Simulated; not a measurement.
## Run report: CuI3, single-point calculation (part 1 of 2)

CuI3 (Pm-3m, 4 atoms in the cell), computed with DFT r2SCAN+U, scalar-relativistic, plane waves, PAW, Ueff = 2.5 eV on Cu atom 1 d, spin-polarised.

The structure was built on a prototype by a generator; it need not be a known phase. It belongs to a series of runs on one base structure; here: random orbitals: random, high filling. Figures and captions count atoms from 1; the log counts them from 0 in places.

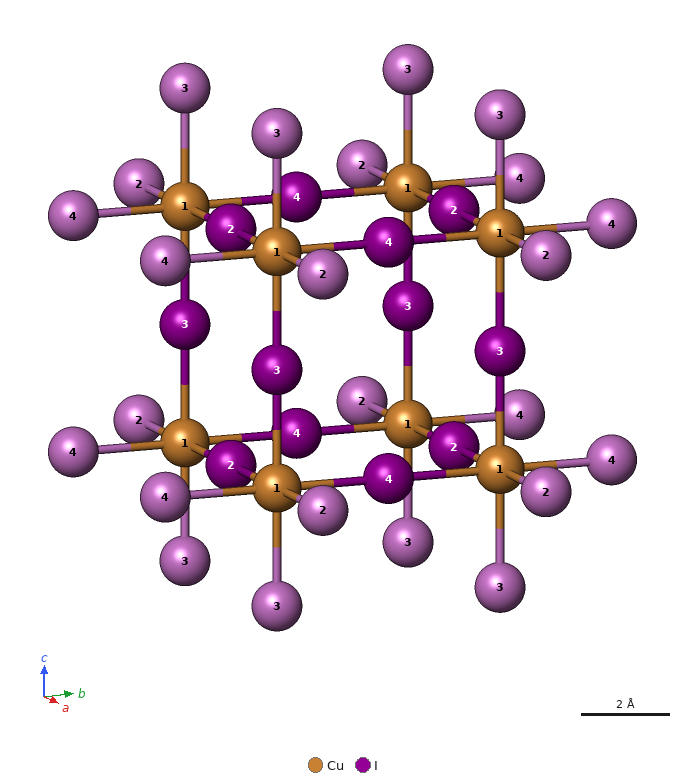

Figure 1. The structure (ball-and-stick view of the cell of the calculation, seen slightly off an axis; neighbours outside the cell are drawn fainter; atoms are numbered from 1 in the order of the input). An atom can appear more than once, as a periodic image. Near neighbours in the periodic cell (some may lie outside the picture): Cu has 6 I at 2.76 Å; I has 2 Cu at 2.76 Å.

Results in brief

- outcome: converged
- space group (tolerance 0.01 Å): Pm-3m (221)
- electrons treated: 70
- free energy: −29214.3785 eV
- Fermi energy: 3.323 eV
- gap on the k-point mesh: none (metallic)
- net moment of the cell: 1.28 μB
- integrated absolute moment: 1.30 μB
- pressure: −0.84 GPa
- largest force (length of the vector): under 0.001 eV/Å
- hardware: 4 threads of Arm Neoverse N1, 16 GiB of memory available, shared host
- wall time: 100 s (CPU time 6.5 min)
- peak memory: 1.4 GiB

The program warns: the typed occupations were not kept; the state was not tested for a lower one; the occupation matrices lower the symmetry; the exchange-correlation potential is rough where the density is thin.

Input file
```yaml
crystal:
  lattice:
    - [5.51629245, 0.0, 0.0]
    - [0.0, 5.51629245, 0.0]
    - [0.0, 0.0, 5.51629245]
  atoms:
    - { symbol: Cu, position: [0.0, 0.0, 0.0], spin: 2.0 }
    - { symbol: I, position: [0.5, 0.0, 0.0] }
    - { symbol: I, position: [0.0, 0.0, 0.5] }
    - { symbol: I, position: [0.0, 0.5, 0.0] }
basis:
  ecutwfc: 500
  ecutrho_ratio: 4
kpoints:
  mp_grid: { grid: [4, 4, 4] }
hamiltonian:
  xc: r2scan
  hubbard:
    sites:
      - { site: 0, l: d, u_eff: 2.5, starting_ns: [{ spin: up, occupation_matrix: s0up }, { spin: down, occupation_matrix: s0down }] }
    occupation_matrices:
      s0up:
        matrix:
          - [0.97, 0.0, 0.0, 0.0, 0.0]
          - [0.0, 0.97, 0.0, 0.0, 0.0]
          - [0.0, 0.0, 0.97, 0.0, 0.0]
          - [0.0, 0.0, 0.0, 0.97, 0.0]
          - [0.0, 0.0, 0.0, 0.0, 0.97]
      s0down:
        matrix:
          - [0.95235, 0.06751, 0.01069, 0.0653, 0.08672]
          - [0.06751, 0.6113, 0.03463, -0.43777, -0.12123]
          - [0.01069, 0.03463, 0.90675, 0.10178, -0.21074]
          - [0.0653, -0.43777, 0.10178, 0.37659, 0.07305]
          - [0.08672, -0.12123, -0.21074, 0.07305, 0.10301]
    ns_hold: { iters: 5 }
scf:
  occupations: { method: gaussian, width: 0.05 }
  lower_state_search: "off"
  max_iter: 150
output:
  forces: true
  stress: true
  eigenvalues: true
  populations: true
  hubbard: { sites: [{ site: 0, l: d }] }
  write_density: true
  write_potential: true
  elf: true
  volumetric_format: npy
magnetization:
  spin_polarized: true
```

Command:
```bash
dft run input.yaml --threads 4 --pin off --max-ram 6144MiB --backend cpu --events-out ev --progress --plain --runs-dir out
```

What the program printed
```
Warning: crystal.symmetry: narrowed to the stabiliser of the occupation matrices — unitary ops 48 → 2; lowered by the specified shell (site 0, l: d); largest admitted image defect 4.4e-16, smallest excluded 2.4e-1 — at a splitting's scale: the group the occupation matrices' own texture admits
Cu: projections on atomic orbitals take those of the free atom [Ne] 3s2 3p6 3d10 4s1, of charge +0.00 (hamiltonian.pseudopotentials.projection_atoms); the dataset's partial waves leave at most 2.0e-6 of an orbital's norm unspanned inside its sphere
I: projections on atomic orbitals take those of the free atom [Kr] 4d10 5s2 5p5, of charge +0.00 (hamiltonian.pseudopotentials.projection_atoms); the dataset's partial waves leave at most 9.4e-6 of an orbital's norm unspanned inside its sphere
Engine: dft, aarch64-unknown-linux-gnu
Pseudopotentials: kind: paw
Pseudopotential: Cu, paw, valence charge 19, recommended cutoff 500 eV (meta_gga), Cu.paw
Pseudopotential: I, paw, valence charge 17, recommended cutoff 500 eV (meta_gga), I.paw
Functional definition: r2SCAN
  parameter k0 = 0.174
  parameter k1 = 0.065
  parameter a1 = 4.9479
  exchange = r2scan_x(k0 = k0, k1 = k1, a1 = a1)
  correlation = r2scan_c
Crystal: 4 atoms, lattice volume = 167.858 Å³
Basis set: ecut = 500 eV, 4337 PW (Γ), exchange–correlation on 180×180×180 points (64 copies of the dense FFT grid, shifted against one another)
Bands: 44, of which v1, the nominal top of the filled ones, is band 35 counted from 1 (34 counted from 0)
Symmetry: 2 space group operations
k-points: 36 of 64
Non-local potential: Cu, projectors of the file, l = 0: 3, l = 1: 2, l = 2: 3, l = 3: 1
Non-local potential: I, projectors of the file, l = 0: 2, l = 1: 2, l = 2: 2, l = 3: 2
PAW form: soft (Blöchl's): semilocal exchange-correlation on the pseudo side does not see the compensation charge
PAW frozen core: Cu, regenerated for the run's functional (the file was generated under x = pbe(κ = 0.804, μ = 0.2195149727645171), c = pbe(β = 0.06672455060314922))
PAW frozen core: I, regenerated for the run's functional (the file was generated under x = pbe(κ = 0.804, μ = 0.2195149727645171), c = pbe(β = 0.06672455060314922))
PAW one-centre angular grid: Cu, 590 points (default); XC on 160 Gauss nodes
PAW one-centre angular grid: I, 590 points (default); XC on 160 Gauss nodes
Initial density: superposition of atomic densities (chi_scale 0.1, normalization cell, long waves kept (reshape's long-wave potential 0.02 eV rms))
Starting moments: Σ|m| = 2 μB on 1 of 4 sites
Initial wavefunctions: pseudopotential atomic-orbital guess
Functional: x = r2scan, c = r2scan; τ floored in thin density (d = 2e-4 eV/Å³)
iter 1 solved again at ethr=1.46e-3 eV; its pass at ethr=3.10e-3 eV (dr2=1.02e0 eV) is discarded
SCF iter   1: F=—  HF=-29211.521030 eV  |F-HF|=—  |Δ(HF+E_count)|=         —  Δρ=7.12e-2 (↑5.25e-2 ↓7.12e-2)  dr2=1.03e0  dr2_τ=4.75e-2  dr2_m=5.78e0  M=0.731 μB ∫|m|=0.755 μB  β_m=0.30  ethr=1.46e-3  ⟨swp⟩=1.3  Hψ=18419  notcnv=0
preconditioner: auto → none  [metal: Δε(μ)=0.003 eV  Ē_g=11.018 eV  σ=0.050 eV  W_gap=0.03  n_scr=32 (ndim 8)  ℏωp=16.2 eV  f_vac=0.266  D(μ)=11.35/eV (n_scr^D=122)  sad-step TF]
SCF iter   2: F=—  HF=-29211.829909 eV  |F-HF|=—  |Δ(HF+E_count)|=   3.09e-1  Δρ=4.24e-2 (↑4.24e-2 ↓3.23e-2)  dr2=2.96e-1  dr2_τ=1.42e-2  dr2_m=2.07e0  M=1.017 μB ∫|m|=1.023 μB  β_m=0.30  ethr=1.46e-3  ⟨swp⟩=2.5  Hψ=4788  notcnv=0  κ⁻¹=1.0e0(r=1)
SCF iter   3: F=—  HF=-29212.011096 eV  |F-HF|=—  |Δ(HF+E_count)|=   1.81e-1  Δρ=3.21e-2 (↑2.89e-2 ↓3.21e-2)  dr2=1.01e-1  dr2_τ=9.93e-3  dr2_m=1.41e0  M=1.032 μB ∫|m|=1.042 μB  β_m=0.30  ethr=4.23e-4  ⟨swp⟩=2.1  Hψ=5127  notcnv=0  defer=195  κ⁻¹=4.3e-2(r=2)
SCF iter   4: F=—  HF=-29212.151626 eV  |F-HF|=—  |Δ(HF+E_count)|=   1.41e-1  Δρ=2.20e-2 (↑2.20e-2 ↓1.53e-2)  dr2=6.78e-2  dr2_τ=3.95e-3  dr2_m=5.29e-1  M=1.173 μB ∫|m|=1.180 μB  β_m=0.30  ethr=1.44e-4  ⟨swp⟩=3.9  Hψ=6425  notcnv=0  defer=195  κ⁻¹=1.2e-3(r=3)
SCF iter   5: F=—  HF=-29212.212866 eV  |F-HF|=—  |Δ(HF+E_count)|=   6.12e-2  Δρ=1.58e-2 (↑1.58e-2 ↓1.43e-2)  dr2=4.58e-3  dr2_τ=2.45e-3  dr2_m=3.48e-1  M=1.216 μB ∫|m|=1.223 μB  β_m=0.30  ethr=9.69e-5  ⟨swp⟩=1.8  Hψ=4335  notcnv=0  defer=198  κ⁻¹=5.7e-4(r=4)
SCF iter   6: F=—  HF=-29212.252523 eV  |F-HF|=—  |Δ(HF+E_count)|=   3.97e-2  Δρ=1.16e-2 (↑1.13e-2 ↓1.16e-2)  dr2=4.81e-4  dr2_τ=1.36e-3  dr2_m=2.02e-1  M=1.257 μB ∫|m|=1.264 μB  β_m=1.20  ethr=6.54e-6  ⟨swp⟩=2.0  Hψ=5764  notcnv=0  defer=198
Mixer restart at iter 6: flushing history
spin-set hold released at iteration 6 (site moments contracting): the magnetisation degrees of freedom join the quasi-Newton model from the next iteration; the mixer history was flushed
SCF iter   7: F=-29214.191682 eV  HF=-29213.129940 eV  |F-HF|=1.06e0  |Δ(HF+E_count)|=         —  Δρ=7.30e-3 (↑1.77e-3 ↓7.30e-3)  dr2=1.22e-1  dr2_τ=3.68e-4  dr2_m=1.35e-2  M=1.281 μB ∫|m|=1.312 μB  β_m=1.20  ethr=6.86e-7  ⟨swp⟩=3.2  Hψ=8803  notcnv=0  defer=198
SCF iter   8: F=-29214.238461 eV  HF=-29213.672309 eV  |F-HF|=5.66e-1  |Δ(HF+E_count)|=   5.42e-1  Δρ=4.78e-3 (↑1.68e-3 ↓4.78e-3)  dr2=3.31e-2  dr2_τ=1.20e-4  dr2_m=5.73e-3  M=1.281 μB ∫|m|=1.311 μB  β_m=1.20  ethr=6.86e-7  ⟨swp⟩=4.5  Hψ=10385  notcnv=0  defer=195  κ⁻¹=1.0e0(r=1)
SCF iter   9: F=-29214.191609 eV  HF=-29214.124168 eV  |F-HF|=6.74e-2  |Δ(HF+E_count)|=   4.52e-1  Δρ=1.23e-2 (↑8.14e-4 ↓1.23e-2)  dr2=2.24e-1  dr2_τ=3.72e-4  dr2_m=5.38e-2  M=1.281 μB ∫|m|=1.310 μB  β_m=1.20  ethr=6.86e-7  ⟨swp⟩=4.2  Hψ=9506  notcnv=0  defer=191  κ⁻¹=1.8e-1(r=2)
SCF iter  10: F=-29214.373265 eV  HF=-29214.354205 eV  |F-HF|=1.91e-2  |Δ(HF+E_count)|=   2.30e-1  Δρ=1.80e-3 (↑1.04e-3 ↓1.80e-3)  dr2=6.25e-3  dr2_τ=4.49e-5  dr2_m=4.54e-4  M=1.281 μB ∫|m|=1.301 μB  β_m=1.20  ethr=6.86e-7  ⟨swp⟩=4.4  Hψ=9560  notcnv=0  defer=182  κ⁻¹=5.0e-3(r=3)
SCF iter  11: F=-29214.376597 eV  HF=-29214.366598 eV  |F-HF|=1.00e-2  |Δ(HF+E_count)|=   1.24e-2  Δρ=1.21e-3 (↑6.97e-4 ↓1.21e-3)  dr2=1.88e-3  dr2_τ=1.77e-5  dr2_m=3.80e-4  M=1.281 μB ∫|m|=1.298 μB  β_m=1.20  ethr=6.86e-7  ⟨swp⟩=2.5  Hψ=5876  notcnv=0  defer=182  κ⁻¹=7.9e-4(r=4)
SCF iter  12: F=-29214.378269 eV  HF=-29214.376787 eV  |F-HF|=1.48e-3  |Δ(HF+E_count)|=   1.02e-2  Δρ=3.30e-4 (↑2.04e-4 ↓3.30e-4)  dr2=1.64e-4  dr2_τ=1.40e-6  dr2_m=2.79e-5  M=1.281 μB ∫|m|=1.294 μB  β_m=1.20  ethr=6.86e-7  ⟨swp⟩=2.8  Hψ=6128  notcnv=0  defer=182  κ⁻¹=1.8e-4(r=5)
SCF iter  13: F=-29214.378509 eV  HF=-29214.378415 eV  |F-HF|=9.42e-5  |Δ(HF+E_count)|=   1.63e-3  Δρ=9.08e-5 (↑6.89e-5 ↓9.08e-5)  dr2=5.25e-5  dr2_τ=1.96e-7  dr2_m=3.98e-6  M=1.281 μB ∫|m|=1.293 μB  β_m=1.20  ethr=2.35e-7  ⟨swp⟩=2.1  Hψ=5862  notcnv=0  defer=182  κ⁻¹=6.4e-5(r=6)
SCF iter  14: F=-29214.378509 eV  HF=-29214.378427 eV  |F-HF|=8.17e-5  |Δ(HF+E_count)|=   1.24e-5  Δρ=3.97e-5 (↑3.97e-5 ↓3.97e-5)  dr2=6.50e-6  dr2_τ=5.32e-8  dr2_m=5.69e-7  M=1.281 μB ∫|m|=1.293 μB  β_m=1.20  ethr=7.51e-8  ⟨swp⟩=2.0  Hψ=3977  notcnv=0  defer=182  κ⁻¹=7.4e-6(r=7)
SCF iter  15: F=-29214.378521 eV  HF=-29214.378499 eV  |F-HF|=2.20e-5  |Δ(HF+E_count)|=   7.22e-5  Δρ=2.42e-5 (↑2.42e-5 ↓2.21e-5)  dr2=1.50e-6  dr2_τ=1.61e-8  dr2_m=1.84e-7  M=1.281 μB ∫|m|=1.293 μB  β_m=1.20  ethr=9.28e-9  ⟨swp⟩=2.3  Hψ=5538  notcnv=0  defer=182  κ⁻¹=9.4e-7(r=8)
SCF iter  16: F=-29214.378524 eV  HF=-29214.378519 eV  |F-HF|=5.09e-6  |Δ(HF+E_count)|=   2.02e-5  Δρ=1.65e-5 (↑9.32e-6 ↓1.65e-5)  dr2=5.73e-7  dr2_τ=3.96e-9  dr2_m=9.92e-8  M=1.281 μB ∫|m|=1.293 μB  β_m=1.20  ethr=2.14e-9  ⟨swp⟩=2.2  Hψ=5532  notcnv=0  defer=182  κ⁻¹=6.6e-7(r=8)
SCF iter  17: F=-29214.378525 eV  HF=-29214.378525 eV  |F-HF|=6.36e-7  |Δ(HF+E_count)|=   5.38e-6  Δρ=9.64e-6 (↑4.20e-6 ↓9.64e-6)  dr2=1.92e-7  dr2_τ=4.74e-10  dr2_m=4.31e-8  M=1.281 μB ∫|m|=1.292 μB  β_m=1.20  ethr=8.19e-10  ⟨swp⟩=2.2  Hψ=5519  notcnv=0  defer=182  κ⁻¹=3.9e-7(r=8)
SCF iter  18: F=-29214.378526 eV  HF=-29214.378526 eV  |F-HF|=4.46e-8  |Δ(HF+E_count)|=   7.47e-7  Δρ=2.80e-6 (↑1.78e-6 ↓2.80e-6)  dr2=3.06e-8  dr2_τ=1.40e-10  dr2_m=2.18e-9  M=1.281 μB ∫|m|=1.292 μB  β_m=1.20  ethr=1.43e-10  ⟨swp⟩=17.6  Hψ=23928  notcnv=0  κ⁻¹=8.1e-6(r=8)
SCF iter  19: F=-29214.378526 eV  HF=-29214.378526 eV  |F-HF|=1.42e-8  |Δ(HF+E_count)|=   4.93e-8  Δρ=1.53e-6 (↑9.45e-7 ↓1.53e-6)  dr2=5.35e-9  dr2_τ=3.41e-11  dr2_m=3.24e-10  M=1.281 μB ∫|m|=1.292 μB  ethr=4.37e-11  ⟨swp⟩=8.2  Hψ=16176  notcnv=0
WARN: hamiltonian.hubbard: on 1 of 2 specified blocks the occupation matrix of this SCF's result fails the test of the specified filling. At site 0 ↓ (sites count from 0 in the list of atoms of the cell that this SCF solves) the least filled combination of the orbitals specified full has occupation 0.901, and the fullest combination of the orbitals specified empty has occupation 0.997; the filling counts as kept where the first is at least 0.75 and exceeds the second by more than 0.25. The state of this SCF's result may not hold the specified filling, though these bounds can also misjudge a state that does. This warning does not say which state is lower in energy, or whether the specified filling is a self-consistent state at all; see hamiltonian.hubbard.sites[].starting_ns, Limitations, and scf.initial_density.shell_occupations in the input reference
SCF 1 converged in 19 iterations: F = -29214.378526 eV  dr2 = 5.35e-9
  greatest PAW one-centre occupation: 1.000 electrons in one spin orbital (limit 2), on the Cu atom at site 0 (counted from 0), in its partial waves of l = 0
```

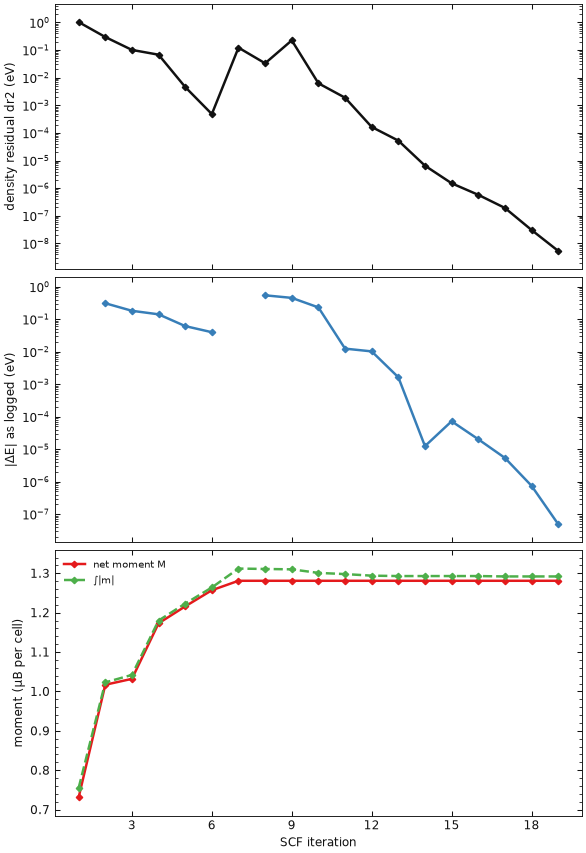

Figure 2. Convergence of the self-consistent field: density residual dr2, size of the energy change and magnetic moment against the SCF iteration. The residual falls unevenly and jumps up by a factor of two or more 2 times on the way down. The net moment goes from 0.7 to 1.3 μB per cell.
